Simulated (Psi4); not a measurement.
## Run report: CCuO, excited-state calculation

The run: excited-state calculation of CCuO (Cu(CO)), multiplicity 2, SMILES [O+]#[C-]->[Cu]. Method and program: TDDFT (PBE0)/pcseg-1, UKS (Psi4 1.11).

The geometry was optimised with PBE0/pcseg-1.

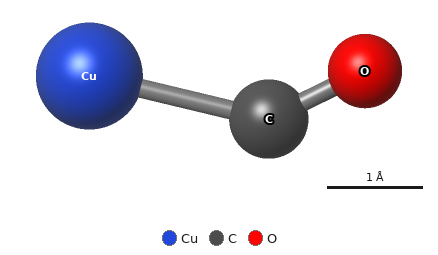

Fig. 1: The structure as given in the input (ball-and-stick view, seen at a tilt). Sticks mark near contacts. Bond lengths as drawn: C–Cu 1.94 Å and C–O 1.15 Å.

**Results in brief**

- outcome: converged
- total energy: −1753.232950 hartree
- basis functions: 59
- ⟨S²⟩: 0.756
- dipole moment: 0.99 D
- lowest excitation: 1.58 eV
- hardware: 1 thread of Intel Xeon @ 2.50GHz (Skylake/Cascade Lake), 192 GiB of memory available, shared host
- wall time: 21 s
- peak memory: 0.31 GiB

**Input (ccuo.py)**
```python
import psi4

psi4.set_memory(1600000000)
psi4.set_num_threads(1)
psi4.core.set_output_file('psi4.out', False)

m = psi4.geometry("""
0 2
Cu     0.034597    -0.006042    -1.600162
C     -0.367623     0.193990     0.290062
O      0.094410    -0.060549     1.307740
symmetry c1
""")

psi4.set_options({
    'basis': 'pcseg-1',
    'reference': 'uks',
    'save_jk': True,
})

from psi4.driver.procrouting.response.scf_response import tdscf_excitations
e_tot, wfn = psi4.energy('pbe0', return_wfn=True)
states = tdscf_excitations(wfn, states=4, tda=False)
for k, s in enumerate(states, 1):
    print(f"root {k}: {s['EXCITATION ENERGY'] * 27.211386:.4f} eV  f = {s['OSCILLATOR STRENGTH (LEN)']:.4f}  {s['SYMMETRY']}")
print(f'total energy {e_tot:.8f} hartree = {e_tot * 27.211386:.5f} eV')
```

Command:
```bash
python ccuo.py
```

**The program's output**
```
=> Loading Basis Set <=

    Name: PCSEG-1
    Role: ORBITAL
    Keyword: BASIS

         ---------------------------------------------------------
                                   SCF
                              UKS Reference
                        1 Threads,   1525 MiB Core
         ---------------------------------------------------------

  ==> Geometry <==

    Molecular point group: c1
    Full point group: Cs

    Geometry (in Angstrom), charge = 0, multiplicity = 2:

       Center              X                  Y                   Z               Mass
    ------------   -----------------  -----------------  -----------------  -----------------
         CU          -0.045463996419    -0.761026412229    -0.000000000000    62.929597720000
         C            0.403563948475     1.129241929649     0.000000000000    12.000000000000
         O           -0.123897902769     2.146943802879     0.000000000000    15.994914619570

  Running in c1 symmetry.

  Rotational constants: A =      7.53700  B =      0.13425  C =      0.13190 [cm^-1]
  Rotational constants: A = 225953.47454  B =   4024.73099  C =   3954.29623 [MHz]
  Nuclear repulsion =  111.754279022229326

  Charge       = 0
  Multiplicity = 2
  Electrons    = 43
  Nalpha       = 22
  Nbeta        = 21

  ==> Algorithm <==

  SCF Algorithm Type is DF.
  DIIS enabled.
  MOM disabled.
  Fractional occupation disabled.
  Guess Type is SAD.
  Energy threshold   = 1.00e-06
  Density threshold  = 1.00e-06
  Integral threshold = 1.00e-12

  ==> Primary Basis <==

  Basis Set: PCSEG-1
    Blend: PCSEG-1
    Number of shells: 23
    Number of basis functions: 59
    Number of Cartesian functions: 66
    Spherical Harmonics?: true
    Max angular momentum: 3

  ==> DFT Potential <==

   => LibXC <=

    Version 7.1.2

   => Composite Functional: PBE0 <=

    PBE0 Hyb-GGA Exchange-Correlation Functional

    Deriv               =              1
    GGA                 =           TRUE
    Meta                =          FALSE

    Exchange Hybrid     =           TRUE
    MP2 Hybrid          =          FALSE

   => Exchange Functionals <=

    0.7500   Perdew, Burke & Ernzerhof

   => Exact (HF) Exchange <=

    0.2500               HF

   => Correlation Functionals <=

    1.0000   Perdew, Burke & Ernzerhof

   => LibXC Density Thresholds  <==

    XC_HYB_GGA_XC_PBEH:  1.00E-15

   => Molecular Quadrature <=

    Radial Scheme          =       TREUTLER
    Pruning Scheme         =           NONE
    Nuclear Scheme         =       TREUTLER

    Blocking Scheme        =         OCTREE
    BS radius alpha        =              1
    Pruning alpha          =              1
    Radial Points          =             75
    Spherical Points       =            302
    Total Points           =          65371
    Total Blocks           =            572
    Max Points             =            256
    Max Functions          =             58
    Weights Tolerance      =       1.00E-15

   => Loading Basis Set <=

    Name: (PCSEG-1 AUX)
    Role: JKFIT
    Keyword: DF_BASIS_SCF

  ==> Integral Setup <==

  DFHelper Memory: AOs need 0.013 GiB; user supplied 1.031 GiB.
  SCF_SUBTYPE=INCORE selected. In-core MEM_DF algorithm will be used.
  Using in-core AOs.

  ==> MemDFJK: Density-Fitted J/K Matrices <==

    J tasked:                   Yes
    K tasked:                   Yes
    wK tasked:                   No
    Memory [MiB]:              1055
    Algorithm:                 Core
    Schwarz Cutoff:           1E-12
    Mask sparsity (%):       1.8386
    Fitting Condition:        1E-10

   => Auxiliary Basis Set <=

  Basis Set: (PCSEG-1 AUX)
    Blend: DEF2-UNIVERSAL-JKFIT
    Number of shells: 108
    Number of basis functions: 416
    Number of Cartesian functions: 559
    Spherical Harmonics?: true
    Max angular momentum: 6

  Cached 100.0% of DFT collocation blocks in 0.086 [GiB].

  Minimum eigenvalue in the overlap matrix is 2.1383024842E-02.
  Reciprocal condition number of the overlap matrix is 6.1211483516E-03.
    Using symmetric orthogonalization.

  ==> Pre-Iterations <==

  SCF Guess: Superposition of Atomic Densities via on-the-fly atomic UHF (no occupation information).

   -------------------------
    Irrep   Nso     Nmo
   -------------------------
     A         59      59
   -------------------------
    Total      59      59
   -------------------------

  ==> Iterations <==

                           Total Energy        Delta E     RMS |[F,P]|

   @DF-UKS iter SAD: -1750.22908851581929   -1.75023e+03   0.00000e+00
   @DF-UKS iter   1: -1751.11502306052057   -8.85935e-01   3.19511e-02 ADIIS/DIIS
   @DF-UKS iter   2: -1711.82432773585674    3.92907e+01   1.10322e-01 ADIIS
   @DF-UKS iter   3: -1748.92793873331834   -3.71036e+01   6.91574e-02 ADIIS/DIIS
   @DF-UKS iter   4: -1753.20800011203914   -4.28006e+00   3.39117e-03 ADIIS/DIIS
   @DF-UKS iter   5: -1753.17072503826444    3.72751e-02   6.64823e-03 ADIIS/DIIS
   @DF-UKS iter   6: -1753.23162294193480   -6.08979e-02   7.00177e-04 ADIIS/DIIS
   @DF-UKS iter   7: -1753.23262753246649   -1.00459e-03   3.22086e-04 ADIIS/DIIS
   @DF-UKS iter   8: -1753.23285120735818   -2.23675e-04   2.30461e-04 ADIIS/DIIS
   @DF-UKS iter   9: -1753.23293068679322   -7.94794e-05   9.48931e-05 DIIS
   @DF-UKS iter  10: -1753.23294910356208   -1.84168e-05   2.09525e-05 DIIS
   @DF-UKS iter  11: -1753.23294965106243   -5.47500e-07   1.32833e-05 DIIS
   @DF-UKS iter  12: -1753.23294986092765   -2.09865e-07   2.95193e-06 DIIS
   @DF-UKS iter  13: -1753.23294988959537   -2.86677e-08   2.59914e-07 DIIS
  Energy and wave function converged.

  ==> Post-Iterations <==

   Electrons on quadrature grid:
      Nalpha   =   21.9999989953 ; deviation = -1.005e-06
      Nbeta    =   20.9999992132 ; deviation = -7.868e-07
      Ntotal   =   42.9999982085 ; deviation = -1.791e-06

   @Spin Contamination Metric:   6.473263846E-03
   @S^2 Expected:                7.500000000E-01
   @S^2 Observed:                7.564732638E-01
   @S   Expected:                5.000000000E-01
   @S   Observed:                5.000000000E-01

    Orbital Energies [Eh]
    ---------------------

    Alpha Occupied:

       1A   -323.189844     2A    -38.832394     3A    -34.023616
       4A    -34.020352     5A    -34.019396     6A    -19.291216
       7A    -10.343100     8A     -4.325946     9A     -2.826424
      10A     -2.819210    11A     -2.817485    12A     -1.182084
      13A     -0.598012    14A     -0.494885    15A     -0.481208
      16A     -0.458773    17A     -0.297811    18A     -0.297809
      19A     -0.291885    20A     -0.291813    21A     -0.283025
      22A     -0.168826

    Alpha Virtual:

      23A     -0.048549    24A     -0.045157    25A      0.099588
      26A      0.145312    27A      0.164108    28A      0.277742
      29A      0.346319    30A      0.426596    31A      0.440167
      32A      0.624837    33A      0.718819    34A      0.740315
      35A      0.774289    36A      0.774475    37A      0.794085
      38A      0.897341    39A      0.921046    40A      0.963721
      41A      1.050730    42A      1.599039    43A      1.600014
      44A      1.676115    45A      1.685307    46A      1.881677
      47A      2.246176    48A      2.257604    49A      2.459707
      50A      2.840759    51A      2.871869    52A      3.174619
      53A      5.269306    54A      5.270307    55A      5.270479
      56A      5.271087    57A      5.275939    58A      5.275946
      59A      5.291443

    Beta Occupied:

       1A   -323.188679     2A    -38.832065     3A    -34.023376
       4A    -34.020674     5A    -34.019244     6A    -19.288425
       7A    -10.338933     8A     -4.324113     9A     -2.826503
      10A     -2.818001    11A     -2.816183    12A     -1.176967
      13A     -0.590346    14A     -0.482597    15A     -0.478746
      16A     -0.441473    17A     -0.294249    18A     -0.293481
      19A     -0.288339    20A     -0.288267    21A     -0.276082

    Beta Virtual:

      22A     -0.071332    23A     -0.036596    24A     -0.018354
      25A      0.122524    26A      0.174776    27A      0.199078
      28A      0.291195    29A      0.367340    30A      0.441409
      31A      0.445091    32A      0.632995    33A      0.722509
      34A      0.753658    35A      0.794683    36A      0.794804
      37A      0.809955    38A      0.913078    39A      0.926218
      40A      0.971925    41A      1.068389    42A      1.614116
      43A      1.614319    44A      1.679070    45A      1.691417
      46A      1.888713    47A      2.253980    48A      2.265235
      49A      2.469688    50A      2.843746    51A      2.881532
      52A      3.178206    53A      5.270051    54A      5.270831
      55A      5.273360    56A      5.274556    57A      5.276679
      58A      5.276685    59A      5.293958

    Final Occupation by Irrep:
              A
    DOCC [    21 ]
    SOCC [     1 ]
    NA   [    22 ]
    NB   [    21 ]

  @DF-UKS Final Energy: -1753.23294988959537

   => Energetics <=

    Nuclear Repulsion Energy =            111.7542790222293263
    One-Electron Energy =               -2664.6168605206812572
    Two-Electron Energy =                 860.6794957344230852
    DFT Exchange-Correlation Energy =     -61.0498641255663088
    Empirical Dispersion Energy =           0.0000000000000000
    VV10 Nonlocal Energy =                  0.0000000000000000
    Total Energy =                      -1753.2329498895951474

  UHF NO Occupations:
  HONO-2 :   20  A 1.9998190
  HONO-1 :   21  A 1.9973958
  HONO-0 :   22  A 1.0000000
  LUNO+0 :   23  A 0.0026042
  LUNO+1 :   24  A 0.0001810
  LUNO+2 :   25  A 0.0001701
  LUNO+3 :   26  A 0.0001088

Computation Completed

Properties will be evaluated at   0.000000,   0.000000,   0.000000 [a0]

Properties computed using the SCF density matrix

 Multipole Moments:

 ------------------------------------------------------------------------------------
     Multipole            Electronic (a.u.)      Nuclear  (a.u.)        Total (a.u.)
 ------------------------------------------------------------------------------------

 L = 1.  Multiply by 2.5417464519 to convert [e a0] to [Debye]
 Dipole X            :         -0.0230365            0.2111666            0.1881302
 Dipole Y            :         -3.8975464            3.5550209           -0.3425255
 Dipole Z            :         -0.0000000            0.0000000           -0.0000000
 Magnitude           :                                                    0.3907898

 ------------------------------------------------------------------------------------

	total time  =          5 seconds =       0.08 minutes

******************************************************************************************
**********                               WARNING                                **********
**********       The names of excited state variables changed between 1.5       **********
**********     and 1.6. For a quick solution, remove the symmetry specifier     **********
**********   from the variable name. For full details, see 'Notes on Psivars'   **********
**********                        in the documentation.                         **********
******************************************************************************************

         ---------------------------------------------------------
                         TDSCF excitation energies
         ---------------------------------------------------------

  ==> Options <==

     Residual threshold  : 1.0000e-04
     Initial guess       : denominators
     Reference           : UHF
     Solver type         : RPA (Hamiltonian)

  ==> Requested Excitations <==

      4 singlet states with A symmetry

  ==> Seeking the lowest 4 singlet states with A symmetry

                        Generalized Hamiltonian Solver

  ==> Options <==

    Max number of iterations        = 60
    Eigenvector tolerance           = 1.0000e-04
    Max number of expansion vectors = 800

  => Iterations <=
                              Max[D[value]]     Max[|R|]   # vectors
  HamiltonianSolver iter   1:   1.29546e-01  1.90300e-01     16
  HamiltonianSolver iter   2:   1.22239e-02  7.41461e-02     24
  HamiltonianSolver iter   3:   1.01635e-03  3.20396e-02     32
  HamiltonianSolver iter   4:   3.33903e-04  1.03727e-02     40
  HamiltonianSolver iter   5:   3.25900e-05  2.71447e-03     48
  HamiltonianSolver iter   6:   1.67252e-06  8.47530e-04     56
  HamiltonianSolver iter   7:   1.91307e-07  2.93740e-04     62
  HamiltonianSolver iter   8:   1.85898e-08  6.92887e-05     66      Converged

******************************************************************************************
**********                               WARNING                                **********
**********  Length-gauge rotatory strengths are **NOT** gauge-origin invariant  **********
******************************************************************************************

                                    Excitation Energy         Total Energy        Oscillator Strength             Rotatory Strength
     #   Sym: GS->ES (Trans)        au              eV              au          au (length)    au (velocity)    au (length)    au (velocity)
    ---- -------------------- --------------- --------------- --------------- --------------- --------------- --------------- ---------------
     1        A->A (1 A)       0.05793         1.57632        -1753.17502      0.0033          0.0071          0.0000         -0.0000
     2        A->A (1 A)       0.07472         2.03333        -1753.15823      0.0882          0.1056         -0.0000         -0.0000
     3        A->A (1 A)       0.11672         3.17613        -1753.11623      0.0155          0.0082         -0.0000         -0.0000
     4        A->A (1 A)       0.12325         3.35373        -1753.10970      0.0000          0.0001         -0.0000          0.0000

Contributing excitations and de-excitations
Only contributions with abs(coeff) > 1.00e-01 will be printed:

Excited State    1 (1 A):   0.05793 au   786.54 nm f = 0.0033
Alpha orbitals:
  Sums of squares: Xssq =  9.993619e-01; Yssq =  1.690597e-03; Xssq - Yssq =  9.976713e-01
     22a (a) ->  24a (a)    0.995401 (99.082%)
Beta orbitals:
  Sums of squares: Xssq =  4.266667e-03; Yssq =  1.938015e-03; Xssq - Yssq =  2.328652e-03

Excited State    2 (1 A):   0.07472 au   609.76 nm f = 0.0882
Alpha orbitals:
  Sums of squares: Xssq =  9.682179e-01; Yssq =  4.269103e-03; Xssq - Yssq =  9.639488e-01
     22a (a) ->  23a (a)    0.976875 (95.428%)
Beta orbitals:
  Sums of squares: Xssq =  4.361873e-02; Yssq =  7.567508e-03; Xssq - Yssq =  3.605123e-02
     21a (b) ->  22a (b)   -0.136644 ( 1.867%)

Excited State    3 (1 A):   0.11672 au   390.36 nm f = 0.0155
Alpha orbitals:
  Sums of squares: Xssq =  2.831008e-02; Yssq =  2.764363e-03; Xssq - Yssq =  2.554572e-02
     22a (a) ->  23a (a)   -0.127000 ( 1.613%)
Beta orbitals:
  Sums of squares: Xssq =  9.750640e-01; Yssq =  6.097500e-04; Xssq - Yssq =  9.744543e-01
     21a (b) ->  22a (b)   -0.969148 (93.925%)
     21a (b) ->  24a (b)   -0.128894 ( 1.661%)

Excited State    4 (1 A):   0.12325 au   369.69 nm f = 0.0000
Alpha orbitals:
  Sums of squares: Xssq =  4.212627e-03; Yssq =  4.983628e-04; Xssq - Yssq =  3.714264e-03
Beta orbitals:
  Sums of squares: Xssq =  9.965572e-01; Yssq =  2.714365e-04; Xssq - Yssq =  9.962857e-01
     19a (b) ->  22a (b)   -0.979799 (96.001%)
     19a (b) ->  24a (b)   -0.149478 ( 2.234%)
     19a (b) ->  27a (b)   -0.103189 ( 1.065%)

******************************************************************************************
**********                               WARNING                                **********
**********       The names of excited state variables changed between 1.5       **********
**********     and 1.6. For a quick solution, remove the symmetry specifier     **********
**********   from the variable name. For full details, see 'Notes on Psivars'   **********
**********                        in the documentation.                         **********
******************************************************************************************
```

**Standard output**
```
root 1: 1.5763 eV  f = 0.0033  A
root 2: 2.0333 eV  f = 0.0882  A
root 3: 3.1761 eV  f = 0.0155  A
root 4: 3.3537 eV  f = 0.0000  A
total energy -1753.23294989 hartree = -47707.89855 eV
```

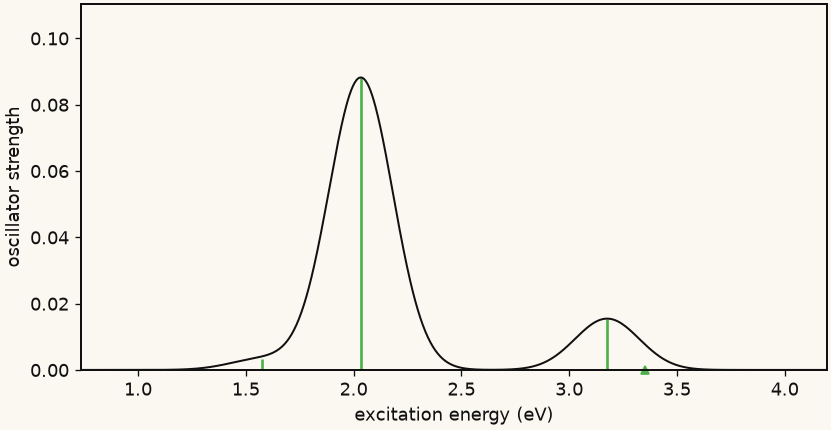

Fig. 2: Computed excitations as sticks (degenerate states added up, dark ones marked on the axis), with a Gaussian envelope of 0.35 eV full width at half maximum, scaled to the tallest. Of the 4 states the lowest lies at 1.58 eV (f = 0.003); the strongest line is at 2.03 eV, or 610 nm (f = 0.088).
